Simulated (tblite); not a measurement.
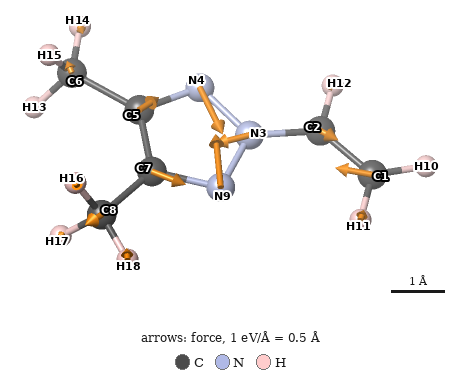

Starting geometry of C₆H₉N₃ with the computed forces as orange arrows. A ball-and-stick model, seen at a tilt.

The calculation used tblite 0.8.0, GFN2-xTB geometry optimisation, gas phase. 

What follows when this structure is relaxed?

It isn't relaxed: the largest force vector, on N9, is 2.47 eV/Å. The final displacements follow the starting forces only in part (cosine between the two patterns 0.38). Over 36 geometry steps the energy falls by 0.224 eV. The largest move after the best rigid fit is that of H11, 0.13 Å. By element the largest moves are H 0.13 Å, C 0.09 Å, N 0.06 Å. Some distances before and after: N3–N4 1.380 → 1.323 Å, C1–C2 1.349 → 1.324 Å, C8–H16 1.107 → 1.090 Å, C7–N9 1.338 → 1.322 Å. Among the angles between lasting bonds that change: C1–C2–H12 120.0° → 124.5°, C1–C2–N3 126.7° → 123.3°, C7–C8–H18 112.1° → 109.6°. Cost: 0.2 s on 1 thread of Arm Neoverse V2, on a shared host.
